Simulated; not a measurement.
# C₁₈Se: nudged elastic band (part 3 of 3)

The same run, continued: C₁₈Se (slab, 19 atoms in the cell); DFT PBEsol, scalar-relativistic, plane waves, PAW, no spin polarisation; cutoff 420 eV, 2×2×1 k-mesh, Gaussian smearing of 0.02 eV. It belongs to a series of runs on one base structure; here: band between the two ends.

Geometry of the input (Å; fractional positions):
```
7.3980  0.0000  0.0000
-3.6990  6.4069  0.0000
0.0000  0.0000  11.0000
C  -0.0050  -0.0052  0.0846
C  0.2206  0.1076  0.0846
C  -0.0070  0.3266  0.1125
C  0.2226  0.4413  0.1125
C  -0.0050  0.6603  0.0847
C  0.2206  0.7731  0.0848
C  0.3317  -0.0041  0.0823
C  0.5522  0.1062  0.0860
C  0.3310  0.3253  0.0915
C  0.5527  0.4389  0.0865
C  0.3311  0.6658  0.0916
C  0.5527  0.7740  0.0865
C  0.6629  -0.0060  0.0864
C  0.8846  0.1021  0.0915
C  0.6629  0.3291  0.0864
C  0.8846  0.4426  0.0916
C  0.6634  0.6618  0.0861
C  0.8839  0.7720  0.0823
Se 0.1079  0.3838  0.2912
```

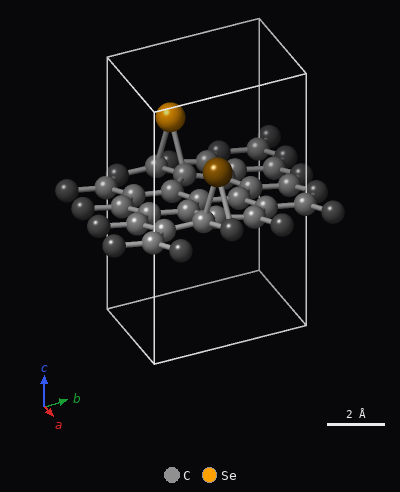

**Figure 1.** The structure as given in the input (ball-and-stick view of the cell of the calculation, with the vacuum cut short, seen slightly off an axis; neighbours outside the cell are drawn fainter).

Output, continued
```
  k-point 3: bands = ["-48.0057", "-47.8941", "-47.8921", "-47.5715", "-47.5715", "-19.7109", "-19.4855", "-18.3378", "-18.2289", "-16.0095", "-15.7884", "-15.7597", "-15.6922", "-14.9580", "-13.9926", "-12.8231", "-12.1424", "-12.0604", "-12.0446", "-11.8331", "-8.8704", "-8.8380", "-8.7198", "-8.6951", "-8.4730", "-8.4452", "-7.5308", "-7.4871", "-7.1591", "-7.1458", "-7.1023", "-6.2046", "-6.0882", "-6.0763", "-5.9236", "-4.9551", "-4.8166", "-4.1452", "-3.5700", "-3.4665", "-3.2629", "-3.0546", "-1.2107", "-1.1976", "-0.3302", "1.3365", "1.8240", "1.9285", "1.9775", "2.3738", "3.9212", "3.9800", "5.1532", "5.2507", "5.3583", "5.6444", "5.7484", "5.8043", "5.9487", "6.3222", "6.5899", "6.8939", "7.0264"]
this run last wrote the band of iteration 7 to [file]; this run last wrote the band within `neb.f_tol` of iteration 6 to [file]
--- NEB band (7 images, 7 band iterations, 516 SCF iterations) ---
  forward barrier  = 0.233047 eV
  backward barrier = -0.000038 eV
  lagrangian_above_aufbau_ev (what the smearing adds, to first order; not taken off the barriers): saddle image -0.000000 eV, end points -0.000000 and -0.000000 eV
  climbing image's point = of a kind that is not told: the force calls were inconclusive, a negative curvature could not be distinguished from the path's own, the only one lies far off the path, or fixed occupations may fill a level only in part (lowest curvatures found: -1.05 and 0.36 eV/Å²)
  energies are F+E_penalty+E_count in eV, relative to image 0
  image     s (Å)  Δ vs image 0  max|band force component| (eV/Å)
      0    0.0000      0.000000                                 —
      1    0.1499      0.019517                          2.711e-3
      2    0.2999      0.082586                          1.271e-2
      3    0.4500      0.159465                          1.694e-2
      4    0.6001      0.212835                          2.466e-2
  *   5    0.7490      0.233047                          1.874e-2
      6    0.7563      0.233084                                 —
  climbing-image geometry (image 5):
  cell:  # Å, volume = 521.3771 Å³
    - [7.398, 0.0, 0.0]
    - [-3.699, 6.406856, 0.0]
    - [0.0, 0.0, 11.0]
  atoms:
    - { symbol: C, position: [0.002960707554912281, 0.004770610705801787, 0.08632737905994677] }
    - { symbol: C, position: [0.22595294500021434, 0.11742435838215357, 0.08514737560667134] }
    - { symbol: C, position: [0.0033917297244480116, 0.3390136324069038, 0.10688305584518172] }
    - { symbol: C, position: [0.22941208900968466, 0.45263796692621244, 0.09439187507520944] }
    - { symbol: C, position: [0.003434475056738495, 0.673065702777626, 0.08641877611339219] }
    - { symbol: C, position: [0.22567822581141894, 0.783531562535348, 0.084305223929658] }
    - { symbol: C, position: [0.3369325165548494, 0.006080449209918529, 0.08318827335329397] }
    - { symbol: C, position: [0.5592209995647128, 0.11738566725833023, 0.0852316531570008] }
    - { symbol: C, position: [0.33767566607814037, 0.33904930671323485, 0.08789777147949572] }
    - { symbol: C, position: [0.5592227545460626, 0.4505936986153411, 0.08689970874208704] }
    - { symbol: C, position: [0.33737107847433084, 0.6731517978059561, 0.0865948658787917] }
    - { symbol: C, position: [0.5595234856390604, 0.7837616867073992, 0.08567594065723919] }
    - { symbol: C, position: [0.6695073305371299, 0.004739668364209182, 0.08645842183206316] }
    - { symbol: C, position: [0.8904304676367769, 0.11299693955429747, 0.09302980226370539] }
    - { symbol: C, position: [0.6691593596912417, 0.33912406184630567, 0.0878642694592991] }
    - { symbol: C, position: [0.8910446364351381, 0.4526903280286553, 0.09421885433939889] }
    - { symbol: C, position: [0.6702280585944109, 0.6726849973699734, 0.08737480280372158] }
    - { symbol: C, position: [0.891973119891416, 0.7837033875320458, 0.08553146427864304] }
    - { symbol: Se, position: [0.006678227532646297, 0.34399783726028665, 0.29656048445853384] }
```

The last band as extended XYZ (Å, eV, eV/Å)
```
19
Lattice="7.3980 0.0000 0.0000 -3.6990 6.4069 0.0000 0.0000 0.0000 11.0000" Properties=species:S:1:pos:R:3:forces:R:3 image=0 energy=-9861.92475
C    -0.0178   -0.0334    0.9303   -0.0083  -0.0128  -0.0001
C     1.2342    0.6893    0.9307    0.0159   0.0079  -0.0062
C    -1.2596    2.0922    1.2371   -0.0038  -0.0068   0.0097
C     0.0142    2.8275    1.2375    0.0042   0.0100   0.0077
C    -2.4796    4.2305    0.9320   -0.0125  -0.0024  -0.0057
C    -1.2276    4.9534    0.9325    0.0098   0.0108  -0.0126
C     2.4691   -0.0263    0.9053   -0.0029  -0.0017   0.0091
C     3.6927    0.6801    0.9465   -0.0174   0.0065   0.0110
C     1.2456    2.0842    1.0068    0.0130  -0.0032  -0.0063
C     2.4656    2.8117    0.9513    0.0060  -0.0123  -0.0076
C    -0.0137    4.2660    1.0081   -0.0058  -0.0011  -0.0090
C     1.2257    4.9588    0.9512    0.0093   0.0119  -0.0041
C     4.9265   -0.0387    0.9503    0.0144  -0.0139   0.0012
C     6.1665    0.6540    1.0067   -0.0089  -0.0049  -0.0108
C     3.6869    2.1086    0.9508   -0.0076  -0.0061  -0.0015
C     4.9068    2.8355    1.0075   -0.0025   0.0073  -0.0078
C     2.4600    4.2398    0.9474    0.0008   0.0080   0.0072
C     3.6836    4.9462    0.9051    0.0009   0.0013   0.0095
Se   -0.6211    2.4587    3.2028   -0.0044   0.0014   0.0163
19
Lattice="7.3980 0.0000 0.0000 -3.6990 6.4069 0.0000 0.0000 0.0000 11.0000" Properties=species:S:1:pos:R:3:forces:R:3 image=1 energy=-9861.90523
C    -0.0130   -0.0193    0.9235   -0.0164  -0.0049  -0.0040
C     1.2380    0.7050    0.9354   -0.0135  -0.0073  -0.0016
C    -1.2616    2.1039    1.2121   -0.0135  -0.0070   0.0271
C     0.0100    2.8382    1.2385   -0.0081  -0.0054   0.0690
C    -2.4760    4.2468    0.9229   -0.0130  -0.0112  -0.0032
C    -1.2233    4.9681    0.9346   -0.0128  -0.0082  -0.0005
C     2.4727   -0.0113    0.9100   -0.0127  -0.0073  -0.0085
C     3.6968    0.6954    0.9433   -0.0140  -0.0077  -0.0066
C     1.2454    2.1005    1.0230   -0.0046  -0.0121   0.0075
C     2.4667    2.8274    0.9629   -0.0132  -0.0094  -0.0070
C    -0.0110    4.2768    1.0220   -0.0137   0.0025   0.0096
C     1.2291    4.9709    0.9624   -0.0150  -0.0057  -0.0060
C     4.9295   -0.0270    0.9424   -0.0150  -0.0046  -0.0083
C     6.1694    0.6655    0.9842   -0.0122  -0.0060  -0.0001
C     3.6876    2.1241    0.9427   -0.0117  -0.0104  -0.0097
C     4.9072    2.8517    0.9839   -0.0117  -0.0069  -0.0008
C     2.4643    4.2550    0.9577   -0.0120  -0.0069  -0.0092
C     3.6877    4.9614    0.9059   -0.0167  -0.0096  -0.0122
Se   -0.7449    2.4041    3.2027    0.2297   0.1281  -0.0358
19
Lattice="7.3980 0.0000 0.0000 -3.6990 6.4069 0.0000 0.0000 0.0000 11.0000" Properties=species:S:1:pos:R:3:forces:R:3 image=2 energy=-9861.84216
C    -0.0084   -0.0055    0.9238   -0.0301  -0.0072  -0.0207
C     1.2403    0.7192    0.9349   -0.0115  -0.0066   0.0004
C    -1.2581    2.1186    1.1967   -0.0378  -0.0125   0.0366
C     0.0085    2.8502    1.2007   -0.0261  -0.0155   0.1805
C    -2.4729    4.2632    0.9228   -0.0215  -0.0236  -0.0189
C    -1.2211    4.9823    0.9331   -0.0094  -0.0078   0.0026
C     2.4746    0.0026    0.9130   -0.0188  -0.0084  -0.0106
C     3.7005    0.7104    0.9453   -0.0172  -0.0105  -0.0072
C     1.2440    2.1180    1.0172   -0.0159  -0.0225   0.0481
C     2.4682    2.8436    0.9652   -0.0183  -0.0168   0.0030
C    -0.0078    4.2861    1.0152   -0.0278  -0.0016   0.0521
C     1.2328    4.9834    0.9639   -0.0246  -0.0060   0.0048
C     4.9322   -0.0141    0.9454   -0.0242  -0.0145  -0.0241
C     6.1725    0.6783    0.9829   -0.0154  -0.0177  -0.0404
C     3.6889    2.1393    0.9463   -0.0235  -0.0118  -0.0280
C     4.9088    2.8672    0.9827   -0.0256  -0.0074  -0.0442
C     2.4677    4.2698    0.9609   -0.0175  -0.0110  -0.0068
C     3.6916    4.9764    0.9112   -0.0283  -0.0140  -0.0273
Se   -0.8707    2.3472    3.2188    0.3936   0.2155  -0.1002
19
Lattice="7.3980 0.0000 0.0000 -3.6990 6.4069 0.0000 0.0000 0.0000 11.0000" Properties=species:S:1:pos:R:3:forces:R:3 image=3 energy=-9861.76528
C    -0.0048    0.0076    0.9277   -0.0183  -0.0105  -0.0287
C     1.2406    0.7316    0.9332   -0.0111  -0.0101  -0.0039
C    -1.2506    2.1359    1.1882   -0.0413  -0.0229   0.0244
C     0.0110    2.8644    1.1461   -0.0218  -0.0086   0.1697
C    -2.4709    4.2792    0.9267   -0.0202  -0.0075  -0.0306
C    -1.2212    4.9956    0.9308   -0.0163  -0.0050  -0.0005
C     2.4740    0.0151    0.9145   -0.0114  -0.0063  -0.0063
C     3.7025    0.7243    0.9458   -0.0156  -0.0066   0.0034
C     1.2424    2.1355    1.0018   -0.0217  -0.0164   0.0543
C     2.4698    2.8590    0.9630   -0.0127  -0.0122   0.0080
C    -0.0044    4.2952    0.9991   -0.0263  -0.0081   0.0589
C     1.2358    4.9964    0.9608   -0.0174  -0.0061   0.0122
C     4.9332   -0.0005    0.9510   -0.0103  -0.0128  -0.0182
C     6.1746    0.6929    0.9931   -0.0285  -0.0036  -0.0507
C     3.6900    2.1526    0.9528   -0.0180  -0.0021  -0.0255
C     4.9112    2.8811    0.9935   -0.0144  -0.0195  -0.0557
C     2.4695    4.2837    0.9613   -0.0252  -0.0123  -0.0043
C     3.6944    4.9909    0.9176   -0.0162  -0.0122  -0.0310
Se   -0.9893    2.2949    3.2428    0.3468   0.1828  -0.0757
19
Lattice="7.3980 0.0000 0.0000 -3.6990 6.4069 0.0000 0.0000 0.0000 11.0000" Properties=species:S:1:pos:R:3:forces:R:3 image=4 energy=-9861.71191
C    -0.0012    0.0203    0.9349   -0.0066  -0.0015  -0.0239
C     1.2395    0.7429    0.9326   -0.0103  -0.0075  -0.0075
C    -1.2403    2.1545    1.1813   -0.0215  -0.0214   0.0033
C     0.0166    2.8805    1.0898   -0.0130  -0.0032   0.0860
C    -2.4692    4.2951    0.9347   -0.0120   0.0079  -0.0310
C    -1.2231    5.0081    0.9291   -0.0140  -0.0068  -0.0015
C     2.4724    0.0270    0.9151   -0.0004   0.0000  -0.0018
C     3.7034    0.7376    0.9436   -0.0111  -0.0047   0.0093
C     1.2413    2.1534    0.9835   -0.0109  -0.0097   0.0293
C     2.4716    2.8735    0.9593   -0.0059  -0.0061   0.0058
C    -0.0005    4.3045    0.9790   -0.0147   0.0021   0.0380
C     1.2384    5.0097    0.9549   -0.0101  -0.0073   0.0158
C     4.9333    0.0142    0.9552    0.0034  -0.0013   0.0021
C     6.1752    0.7088    1.0085   -0.0225   0.0002  -0.0315
C     3.6916    2.1643    0.9595   -0.0072   0.0052  -0.0112
C     4.9143    2.8927    1.0112   -0.0034  -0.0156  -0.0334
C     2.4703    4.2969    0.9612   -0.0165  -0.0052  -0.0021
C     3.6974    5.0053    0.9262   -0.0046  -0.0117  -0.0248
Se   -1.1064    2.2452    3.2603    0.1814   0.0864  -0.0208
19
Lattice="7.3980 0.0000 0.0000 -3.6990 6.4069 0.0000 0.0000 0.0000 11.0000" Properties=species:S:1:pos:R:3:forces:R:3 image=5 energy=-9861.69170
C     0.0043    0.0306    0.9496   -0.0096   0.0038  -0.0037
C     1.2372    0.7523    0.9366    0.0055   0.0067  -0.0006
C    -1.2289    2.1720    1.1757   -0.0085  -0.0014   0.0011
C     0.0229    2.9000    1.0383    0.0013  -0.0077   0.0041
C    -2.4643    4.3122    0.9506   -0.0092  -0.0084  -0.0004
C    -1.2287    5.0200    0.9274    0.0139   0.0036  -0.0003
C     2.4701    0.0390    0.9151   -0.0015  -0.0010   0.0000
C     3.7029    0.7521    0.9375    0.0038  -0.0031  -0.0003
C     1.2440    2.1722    0.9669   -0.0062  -0.0055  -0.0013
C     2.4704    2.8869    0.9559    0.0090  -0.0032   0.0002
C     0.0059    4.3128    0.9525   -0.0074   0.0056   0.0011
C     1.2402    5.0214    0.9424    0.0015   0.0060   0.0005
C     4.9355    0.0304    0.9510   -0.0107  -0.0069   0.0013
C     6.1694    0.7240    1.0233    0.0189  -0.0029  -0.0021
C     3.6960    2.1727    0.9665   -0.0094   0.0037   0.0007
C     4.9174    2.9003    1.0364    0.0010   0.0112  -0.0076
C     2.4701    4.3098    0.9611    0.0028   0.0021   0.0007
C     3.6999    5.0211    0.9408    0.0003  -0.0030  -0.0007
Se   -1.2230    2.2039    3.2622    0.0046   0.0003   0.0072
19
Lattice="7.3980 0.0000 0.0000 -3.6990 6.4069 0.0000 0.0000 0.0000 11.0000" Properties=species:S:1:pos:R:3:forces:R:3 image=6 energy=-9861.69166
C     0.0005    0.0411    0.9489   -0.0007  -0.0010  -0.0001
C     1.2332    0.7629    0.9353    0.0014   0.0002  -0.0002
C    -1.2330    2.1829    1.1746    0.0000  -0.0022   0.0005
C     0.0187    2.9108    1.0353   -0.0003   0.0008   0.0008
C    -2.4681    4.3230    0.9499   -0.0010  -0.0004  -0.0003
C    -1.2330    5.0306    0.9259    0.0000   0.0026  -0.0001
C     2.4660    0.0495    0.9134    0.0000   0.0001   0.0001
C     3.6988    0.7629    0.9353   -0.0014   0.0002  -0.0002
C     1.2400    2.1831    0.9647    0.0005  -0.0003   0.0005
C     2.4660    2.8976    0.9539    0.0000  -0.0020   0.0001
C     0.0021    4.3230    0.9499    0.0010  -0.0004  -0.0003
C     1.2362    5.0320    0.9400   -0.0001   0.0013  -0.0001
C     4.9315    0.0411    0.9489    0.0007  -0.0010  -0.0001
C     6.1650    0.7347    1.0226    0.0000  -0.0003  -0.0010
C     3.6920    2.1831    0.9647   -0.0005  -0.0003   0.0005
C     4.9133    2.9108    1.0353    0.0002   0.0008   0.0008
C     2.4660    4.3205    0.9594    0.0000   0.0001   0.0001
C     3.6958    5.0320    0.9400    0.0001   0.0013  -0.0001
Se   -1.2330    2.2113    3.2617    0.0000   0.0005  -0.0012
```

Results in brief

| quantity | value |
| --- | --- |
| outcome | converged |
| highest image above the start | 0.233 eV |
| highest image above the end | 0.000 eV |
| electrons treated | 88 |
| wall time | 7.9 min |
| peak memory | 1 GiB |

Remarks

The k-point mesh may be coarse for a cell of this size, so the results may not be converged.

Hardware used: one thread of Arm Neoverse V1. The host was shared, and the program was a development build.
